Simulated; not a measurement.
# Dielectric response of BaTe (001) films, part 4 of 5

Wanted: ε of rocksalt BaTe (001) by finite fields on slabs, and the band edges against the vacuum where run.

Plane-wave DFT, PBEsol, built-in PAW.

So far, gap on the k-mesh (eV): step 2 (relaxation, 6 atoms, units 3) 1.57; step 13 (atoms held, 10 atoms, units 5, field -0.05 V/Å) 1.47; step 15 (relaxing in the field, 10 atoms, units 5, field 0.05 V/Å) 1.50; step 16 (field on, atoms free, 10 atoms, units 5, field -0.05 V/Å) 1.50; step 18 (relaxation, 16 atoms, units 8) 1.48.

## Step 19: Comparing the runs

Times are for 4 threads of Arm Neoverse V1, shared host. The runs compared:

| no. | units | gap by band count (eV) | ionisation energy, upper face (eV) | electron affinity, upper face (eV) | time | memory (GiB) |
| --- | --- | --- | --- | --- | --- | --- |
| 1 | 3 | 1.572 | 4.323 | 2.752 | 29 s | 1.1 |
| 2 | 5 | 1.511 | 4.351 | 2.840 | 72 s | 1.7 |
| 3 | 8 | 1.481 | 4.361 | 2.880 | 2.9 min | 2.9 |

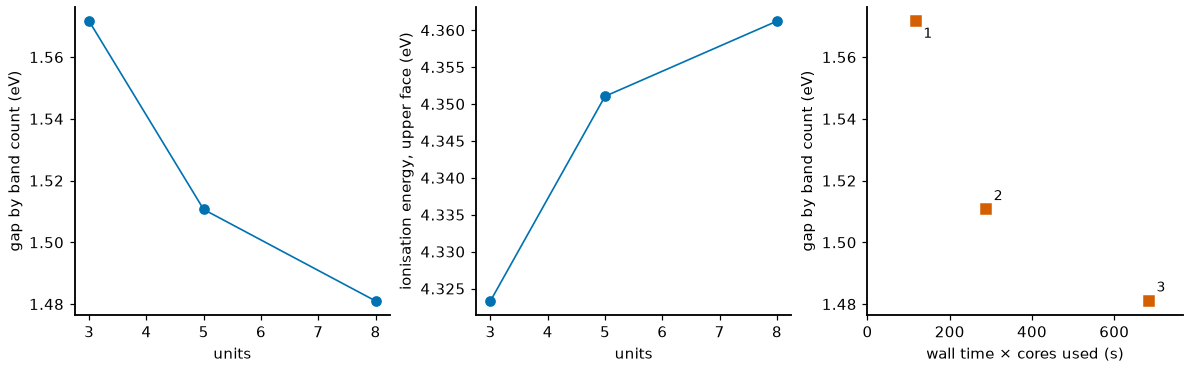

The series as plots; the last panel sets the first result against cost, with the runs numbered as in the table.

The valence density, planar mean (3) oscillates, so the rows of the table below give means over windows of 2 Å about each position, cut where the curve ends. Its maxima inside the range that stand out by 2 % of the span (Å: e/Å³): 9.0: 0.832, 12.5: 0.831, 16.0: 0.832. Its minima: 10.8: 0.0506, 14.2: 0.0506.

The runs together. Table of valence density, planar mean by z; means over each step:

| z (Å) | 3 (e/Å³) | 5 (e/Å³) | 8 (e/Å³) |
| --- | --- | --- | --- |
| 4 | 1.5e-5 | 1.4e-5 | 1.2e-5 |
| 6 | 0.00186 | 0.00171 | 0.00150 |
| 8 | 0.240 | 0.227 | 0.205 |
| 10 | 0.294 | 0.308 | 0.329 |
| 12 | 0.428 | 0.420 | 0.407 |
| 14 | 0.131 | 0.134 | 0.145 |
| 16 | 0.473 | 0.473 | 0.473 |
| 18 | 0.0230 | 0.134 | 0.126 |
| 20 | 1.7e-4 | 0.420 | 0.431 |
| 22 | 1.4e-6 | 0.307 | 0.279 |
| 24 | 0 | 0.242 | 0.281 |

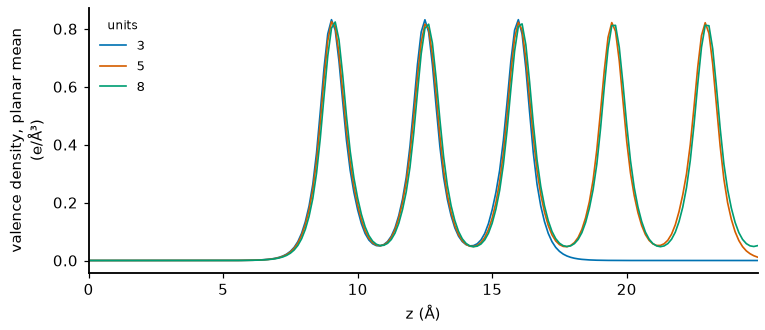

Valence density, planar mean, plotted against z.

## Step 20: Single point on the relaxed film, 16 atoms, units 8

The next thickness, treated alike, so that differences show the interior and the faces cancel.

input.yaml reads:

```yaml
crystal:
  lattice:
    - [4.94974747, 0.0, 0.0]
    - [0.0, 4.94974747, 0.0]
    - [0.0, 0.0, 42.5]
  atoms:
    - { symbol: Ba, position: [0.5, 0.5, 0.2166678523] }
    - { symbol: Te, position: [0.0, 0.0, 0.2147274384] }
    - { symbol: Ba, position: [0.0, 0.0, 0.2959178822] }
    - { symbol: Te, position: [0.5, 0.5, 0.2963746102] }
    - { symbol: Ba, position: [0.5, 0.5, 0.3778303464] }
    - { symbol: Te, position: [0.0, 0.0, 0.3777033559] }
    - { symbol: Ba, position: [0.0, 0.0, 0.4592246441] }
    - { symbol: Te, position: [0.5, 0.5, 0.459276244] }
    - { symbol: Ba, position: [0.5, 0.5, 0.5407753474] }
    - { symbol: Te, position: [0.0, 0.0, 0.5407237704] }
    - { symbol: Ba, position: [0.0, 0.0, 0.622169645] }
    - { symbol: Te, position: [0.5, 0.5, 0.6222966553] }
    - { symbol: Ba, position: [0.5, 0.5, 0.7040821104] }
    - { symbol: Te, position: [0.0, 0.0, 0.7036253948] }
    - { symbol: Ba, position: [0.0, 0.0, 0.7833321422] }
    - { symbol: Te, position: [0.5, 0.5, 0.785272561] }
kpoints:
  mp_grid: { grid: [6, 6, 1] }
hamiltonian:
  xc: pbesol
scf:
  occupations: { method: fixed }
  convergence: { dr2_threshold: 1.0e-09 }
efield:
  axis: 3
  dipole_correction: true
  ramp_position: 0.97
  ramp_width: 0.06
output:
  eigenvalues: true
  dos: { projected: true, e_range: [-7, 7] }
  write_potential: true
  write_density: true
  volumetric_format: npy
checkpoint:
  write: end8.run
  compress: false
  write_wavefunctions: false
```

Started as:

```
$ dft run input.yaml --threads 4 --pin off --max-ram 12288MiB --backend cpu --events-out ev --progress --plain --runs-dir out
```

Numbers of over 12 decimals in the logs are rounded to 6 here.

The log of the run:

```text
[...]
Crystal: 16 atoms, lattice volume = 1041.250 Å³
Basis set: ecut = 420 eV, 20355 PW (Γ)
Bands: 125, of which v1, the nominal top of the filled ones, is band 104 counted from 1 (103 counted from 0)
Symmetry: 8 space group operations
k-points: 10 of 36
[...]
k-point 0: bands = [... 100 lower, 2.6587, 2.6587, 2.6676, 2.6676, 4.1486, 4.2386, 4.3844, 4.5903, ... 17 higher]
  k-point 1: bands = [... 100 lower, 2.2625, 2.3815, 2.3843, 2.4284, 4.6664, 4.7454, 4.8720, 5.0493, ... 17 higher]
  k-point 2: bands = [... 100 lower, 1.9576, 1.9621, 2.1202, 2.1973, 5.7168, 5.7685, 5.7964, 5.8436, ... 17 higher]
  k-point 9: bands = [... 100 lower, 2.2394, 2.2394, 2.4203, 2.4204, 4.2399, 4.2399, 4.5728, 4.5728, ... 17 higher]
[key lines of the parts left out:]
SCF converged after 10 iterations
Free energy (F): -102140.759500 eV
Fermi energy:    2.667585 eV
Dipole field:    D = 0.000006 V/Å  (p = 0.000036 e·Å, saw-weighted, corrected)
Work function:   Φ+ = 4.3611 eV   Φ− = 4.3613 eV
```

It took 72 s on 4 threads of Arm Neoverse V1, shared host; peak memory 3.2 GiB.

Running mean over 3.5 Å of the planar mean; the ramp of the sawtooth is left out. The electron's electrostatic potential energy less the highest filled level by z:

| z (Å) | electron's electrostatic potential energy less the highest filled level (eV) |
| --- | --- |
| 4 | 4.36 |
| 6 | 4.20 |
| 8 | 0.186 |
| 10 | -1.03 |
| 12 | -1.01 |
| 14 | -1.02 |
| 16 | -0.955 |
| 18 | -1.05 |
| 20 | -0.970 |
| 22 | -1.02 |
| 24 | -1.03 |
| 26 | -0.967 |
| 28 | -1.01 |
| 30 | -0.962 |
| 32 | -1.16 |
| 34 | -0.663 |
| 36 | 3.80 |
| 38 | 4.36 |

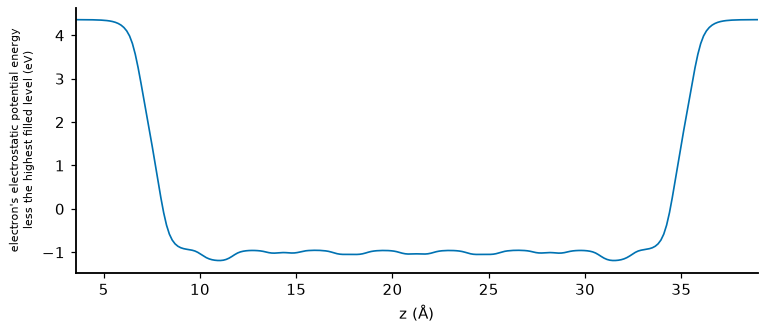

Electron's electrostatic potential energy less the highest filled level against z.

The gap is 1.48 eV, with the valence edge 4.36 eV and the conduction edge 2.88 eV under the upper vacuum level.

## Step 21: Atoms held, 16 atoms, units 8, field 0.05 V/Å

input.yaml: that of step 20 with these lines changed.

```diff
@@ -28,3 +28,3 @@
   occupations: { method: fixed }
-  convergence: { dr2_threshold: 1.0e-09 }
+  convergence: { dr2_threshold: 1.0e-10 }
 efield:
@@ -34,5 +34,4 @@
   ramp_width: 0.06
+  amplitude: 0.05
 output:
-  eigenvalues: true
-  dos: { projected: true, e_range: [-7, 7] }
   write_potential: true
@@ -40,5 +39 @@
   volumetric_format: npy
-checkpoint:
-  write: end8.run
-  compress: false
-  write_wavefunctions: false
```

The log of the run:

```text
[...]
Crystal: 16 atoms, lattice volume = 1041.250 Å³
Basis set: ecut = 420 eV, 20355 PW (Γ)
Bands: 125, of which v1, the nominal top of the filled ones, is band 104 counted from 1 (103 counted from 0)
Symmetry: 8 space group operations
k-points: 10 of 36
[...]
k-point 0: bands = [... 100 lower, 2.5886, 2.5886, 2.7522, 2.7522, 4.1286, 4.2426, 4.3889, 4.5927, ... 17 higher]
  k-point 1: bands = [... 100 lower, 2.2689, 2.2966, 2.4470, 2.4752, 4.6444, 4.7492, 4.8770, 5.0519, ... 17 higher]
  k-point 2: bands = [... 100 lower, 1.9564, 2.0519, 2.0945, 2.2421, 5.6700, 5.7658, 5.7964, 5.8444, ... 17 higher]
  k-point 9: bands = [... 100 lower, 2.2748, 2.2748, 2.3426, 2.5034, 4.2329, 4.2329, 4.5744, 4.5744, ... 17 higher]
[key lines of the parts left out:]
SCF converged after 14 iterations
Free energy (F): -102140.763509 eV
Fermi energy:    2.752211 eV
Dipole field:    D = 0.027867 V/Å  (p = 0.160356 e·Å, saw-weighted, corrected)
```

It took 77 s on 4 threads; peak memory 3.1 GiB; 5 min of CPU time.

The dipole is 0.160 e·Å, and the gap on the mesh 1.376 eV.

## Step 22: Atoms held, 16 atoms, units 8, field -0.05 V/Å

input.yaml: that of step 21 with these lines changed.

```diff
@@ -34,3 +34,3 @@
   ramp_width: 0.06
-  amplitude: 0.05
+  amplitude: -0.05
 output:
```

The log of the run:

```text
[...]
Crystal: 16 atoms, lattice volume = 1041.250 Å³
Basis set: ecut = 420 eV, 20355 PW (Γ)
Bands: 125, of which v1, the nominal top of the filled ones, is band 104 counted from 1 (103 counted from 0)
Symmetry: 8 space group operations
k-points: 10 of 36
[...]
k-point 0: bands = [... 100 lower, 2.5886, 2.5886, 2.7522, 2.7522, 4.1286, 4.2426, 4.3889, 4.5927, ... 17 higher]
  k-point 1: bands = [... 100 lower, 2.2689, 2.2966, 2.4470, 2.4752, 4.6444, 4.7492, 4.8770, 5.0519, ... 17 higher]
  k-point 2: bands = [... 100 lower, 1.9564, 2.0519, 2.0945, 2.2421, 5.6701, 5.7658, 5.7964, 5.8444, ... 17 higher]
  k-point 9: bands = [... 100 lower, 2.2748, 2.2748, 2.3426, 2.5034, 4.2329, 4.2329, 4.5744, 4.5744, ... 17 higher]
[key lines of the parts left out:]
SCF converged after 14 iterations
Free energy (F): -102140.763509 eV
Fermi energy:    2.752204 eV
Dipole field:    D = -0.027867 V/Å  (p = -0.160358 e·Å, saw-weighted, corrected)
```

It took 76 s on 4 threads; peak memory 3.2 GiB.

The dipole is -0.160 e·Å, and the gap on the mesh 1.376 eV.

## Step 23: Response with the atoms held, 16 atoms, units 8

This step: plane-wave DFT, PBEsol, built-in PAW; response to a field along the normal, atoms held.

Local field over the applied field, running mean. From the potentials at -0.05 and 0.05 V/Å; running mean over 3.5 Å, taken twice. Table of local field over applied field by z:

| z (Å) | local field over applied field |
| --- | --- |
| 5.0 | 0.935 |
| 7.5 | 0.521 |
| 10.0 | 0.168 |
| 12.5 | 0.156 |
| 15.0 | 0.162 |
| 17.5 | 0.160 |
| 20.0 | 0.161 |
| 22.5 | 0.161 |
| 25.0 | 0.160 |
| 27.5 | 0.162 |
| 30.0 | 0.156 |
| 32.5 | 0.168 |
| 35.0 | 0.521 |
| 37.5 | 0.935 |

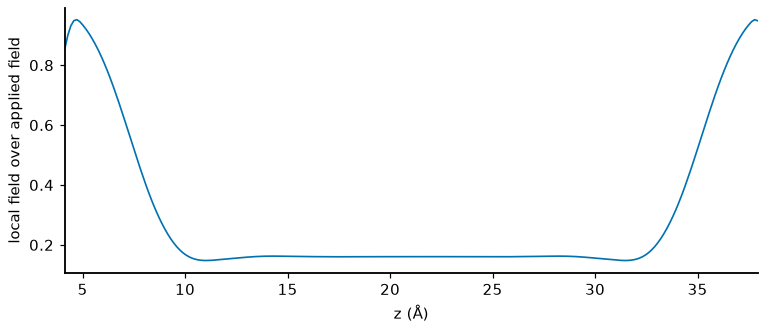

Local field over applied field against z.

The induced dipole is that of a conductor 23.69 Å thick.

## Step 24: Relaxing in the field, 16 atoms, units 8, field 0.05 V/Å

This step: plane-wave DFT, PBEsol, built-in PAW.

The same pair of relaxations in the field for this thickness.

input.yaml: that of step 22 with these lines changed.

```diff
@@ -34,3 +34,6 @@
   ramp_width: 0.06
-  amplitude: -0.05
+  amplitude: 0.05
+relax:
+  f_tol: 0.0006
+  max_steps: 70
 output:
```

The log of the run:

```text
[...]
Crystal: 16 atoms, lattice volume = 1041.250 Å³
Basis set: ecut = 420 eV, 20355 PW (Γ), exchange–correlation on 72×72×576 points (8 copies of the dense FFT grid, shifted against one another)
Bands: 125, of which v1, the nominal top of the filled ones, is band 104 counted from 1 (103 counted from 0)
Symmetry: 8 space group operations
k-points: 10 of 36
[...]
- { symbol: Te, position: [0.5, 0.5, 0.459226] }
    - { symbol: Ba, position: [0.5, 0.5, 0.540832] }
    - { symbol: Te, position: [0, 0.0, 0.540681] }
    - { symbol: Ba, position: [0, 0.0, 0.622240] }
    - { symbol: Te, position: [0.5, 0.5, 0.622242] }
    - { symbol: Ba, position: [0.5, 0.5, 0.704125] }
    - { symbol: Te, position: [0, 0.0, 0.703619] }
    - { symbol: Ba, position: [0, 0.0, 0.783445] }
    - { symbol: Te, position: [0.5, 0.5, 0.785172] }
[key lines of the parts left out:]
SCF converged after 5 iterations
Free energy (F): -102140.763890 eV
Fermi energy:    2.704986 eV
Dipole field:    D = 0.030912 V/Å  (p = 0.177875 e·Å, saw-weighted, corrected)
```

Wall time 3.3 min (4 threads); peak memory 2.9 GiB; 13 min of CPU time.

The relaxation took 5 steps and lowered the energy by 4.4e-4 eV; the largest force on the free atoms ends at 8.7e-5 eV/Å.

The dipole is 0.178 e·Å, and the gap on the mesh 1.438 eV.

## Step 25: Field on, atoms free, 16 atoms, units 8, field -0.05 V/Å

The opposite sign, again from the field-free geometry; the difference of the two cancels what relaxes without a field.

input.yaml: that of step 24 with these lines changed.

```diff
@@ -34,3 +34,3 @@
   ramp_width: 0.06
-  amplitude: 0.05
+  amplitude: -0.05
 relax:
```

The log of the run:

```text
[...]
Crystal: 16 atoms, lattice volume = 1041.250 Å³
Basis set: ecut = 420 eV, 20355 PW (Γ), exchange–correlation on 72×72×576 points (8 copies of the dense FFT grid, shifted against one another)
Bands: 125, of which v1, the nominal top of the filled ones, is band 104 counted from 1 (103 counted from 0)
Symmetry: 8 space group operations
k-points: 10 of 36
[...]
- { symbol: Te, position: [0.5, 0.5, 0.459319] }
    - { symbol: Ba, position: [0.5, 0.5, 0.540726] }
    - { symbol: Te, position: [0, 0.0, 0.540774] }
    - { symbol: Ba, position: [0, 0.0, 0.622110] }
    - { symbol: Te, position: [0.5, 0.5, 0.622365] }
    - { symbol: Ba, position: [0.5, 0.5, 0.704062] }
    - { symbol: Te, position: [0, 0.0, 0.703657] }
    - { symbol: Ba, position: [0, 0.0, 0.783253] }
    - { symbol: Te, position: [0.5, 0.5, 0.785409] }
[key lines of the parts left out:]
SCF converged after 5 iterations
Free energy (F): -102140.763890 eV
Fermi energy:    2.705035 eV
Dipole field:    D = -0.030909 V/Å  (p = -0.177862 e·Å, saw-weighted, corrected)
```

Elapsed: 2.8 min, on 4 threads; peak memory 2.9 GiB.

The relaxation took 4 steps and lowered the energy by 4.4e-4 eV; the largest force on the free atoms ends at 1.7e-4 eV/Å.

The dipole is -0.178 e·Å, and the gap on the mesh 1.438 eV.

## Step 26: Response with the atoms relaxed, 16 atoms, units 8

This step: plane-wave DFT, PBEsol, built-in PAW; response to a field along the normal, atoms relaxed.

Local field over the applied field, running mean. From the potentials at -0.05 and 0.05 V/Å; running mean over 3.5 Å, taken twice. The local field over applied field by z:

| z (Å) | local field over applied field |
| --- | --- |
| 6 | 0.803 |
| 8 | 0.320 |
| 10 | 0.0392 |
| 12 | 0.0784 |
| 14 | 0.104 |
| 16 | 0.0610 |
| 18 | 0.0746 |
| 20 | 0.0858 |
| 22 | 0.0856 |
| 24 | 0.0777 |
| 26 | 0.0655 |
| 28 | 0.0947 |
| 30 | 0.118 |
| 32 | 0.0347 |
| 34 | 0.216 |
| 36 | 0.687 |

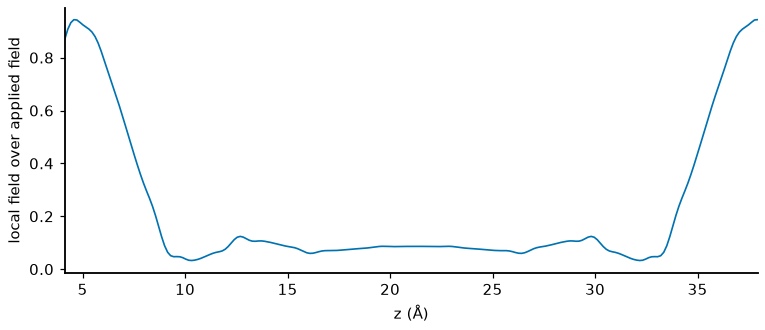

Local field over applied field against z.

The induced dipole is that of a conductor 26.27 Å thick.

## Step 27: Electronic ε from the series

This step: plane-wave DFT, PBEsol, built-in PAW; permittivity from the thickness series, atoms held.

Each added layer adds t(1 − 1/ε) to the dipole term, so the slope against thickness gives ε without a choice of where the film ends.

This step gave:

- slope: 0.8389
- intercept of the fit: 3.344 Å
- ε of the interior: 6.207

The equivalent conductor thickness by distance between the outer atoms:

| distance between the outer atoms (Å) | equivalent conductor thickness (Å) |
| --- | --- |
| 6.93 | 9.16 |
| 13.86 | 15.0 |
| 24.25 | 23.7 |

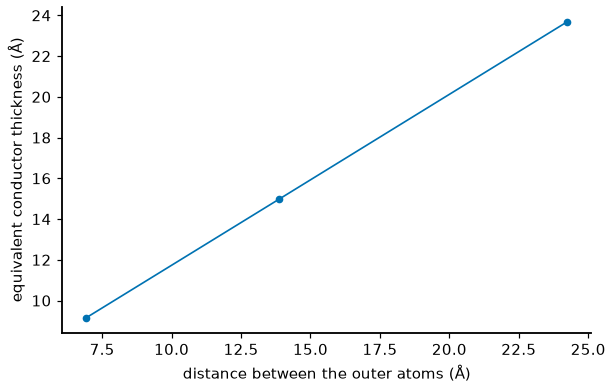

Equivalent conductor thickness against distance between the outer atoms.

By hand, from the thinnest and the thickest film: slope = (23.687 − 9.156) / (24.248 − 6.926) = 0.839, so ε = 1/(1 − 0.839) = 6.21.

## Step 28: Static ε from the series

This step: plane-wave DFT, PBEsol, built-in PAW; permittivity from the thickness series, atoms relaxed.

The same fit for the relaxed films. The nearer its slope lies to 1, the more ε hangs on small errors.

This step gave:

```yaml
slope: 0.9128
intercept_of_the_fit: 4.125 Å
eps_of_the_interior: 11.47
```

Table of equivalent conductor thickness by distance between the outer atoms:

| distance between the outer atoms (Å) | equivalent conductor thickness (Å) |
| --- | --- |
| 6.92 | 10.5 |
| 13.86 | 16.7 |
| 24.25 | 26.3 |

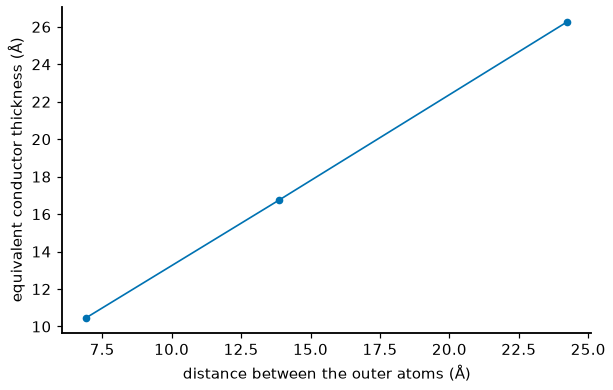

Equivalent conductor thickness against distance between the outer atoms.

By hand, from the thinnest and the thickest film: slope = (26.274 − 10.467) / (24.250 − 6.925) = 0.912, so ε = 1/(1 − 0.912) = 11.4. One nm of such a film has the capacitance of 3.9/11.4 = 0.34 nm of SiO₂ (its equivalent oxide thickness).

[end of part 4 of 5]

[Logs are printed without paths, hosts, clocks, repeated set-up lines and the standing remarks that a program may print on its own settings, such as how far it seeks lower states.]

[Hosts, paths, dates, database ids (printed as entryN), source tags and the programs' standing remarks are cut or masked in the printed files.]

[Maps of the electrostatic potential energy from the program leave out the sawtooth potential of an applied field or a dipole correction, so their vacuum need not be flat; planar profiles and work functions include it.]
